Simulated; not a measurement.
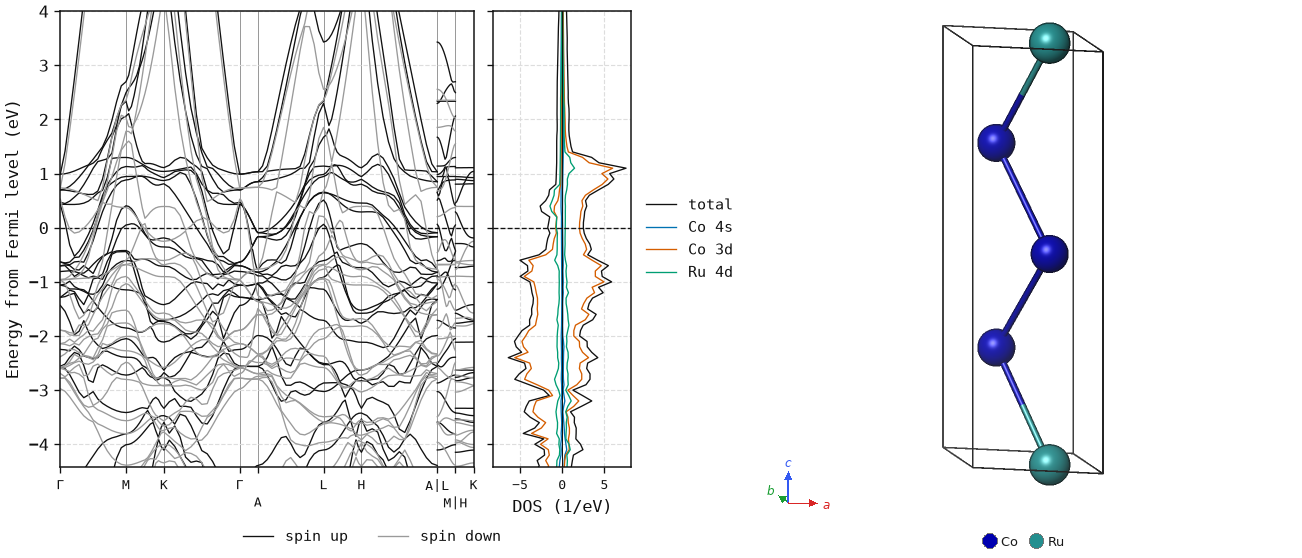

Band structure and density of states, beside the structure. Energies are counted from the Fermi level. The partial curves are projected on Löwdin-orthogonalised atomic shells. Spin-down states are drawn negative.

System: Co₃Ru, space group P-6m2, 4 atoms in the cell.

```
Co Ru
1.0
     2.58518    0.00000    0.00000
    -1.29259    2.23883    0.00000
     0.00000    0.00000    8.09083
Co Ru
3 1
Direct
  0.33333 0.66667 0.74261
  0.33333 0.66667 0.25739
  0.66667 0.33333 0.50000
  0.66667 0.33333 0.00000
```

Method: DFT PBE, scalar-relativistic, plane waves, PAW, spin-polarised, 24×24×6 k mesh, Gaussian smearing of 0.1 eV.

> Is there a gap at the Fermi level?

A metal: bands cross the Fermi level along this path.

> Is the cell magnetic? Give the net moment.

The two spin channels differ: the cell has a net moment of 4.2 μB, with spin down in the majority.

> How spin-polarised are the states at the Fermi level?

At the Fermi level spin up gives about 2.6 and spin down about 1.6 states per eV, a polarisation (up − down)/(up + down) of about 0.2.

> What is the density of states at the Fermi level?

The density of states at the Fermi level is about 4.2 per eV and cell (mean within 0.25 eV), or 1.1 per atom.

The structure is an invented one, so it need not be a known or stable phase.

The run behind this (4 atoms in its input, 2 SCF iterations) took 89 s (wall time) on 4 threads of Intel Xeon at 2.7 GHz, with a peak memory of 1 GiB. Launch command: `dft run input.yaml --threads 4 --pin off --max-ram 8192MiB --backend cpu --events-out ev --progress --plain --runs-dir out`. The host was shared, so the time is rough. The program was a development build.
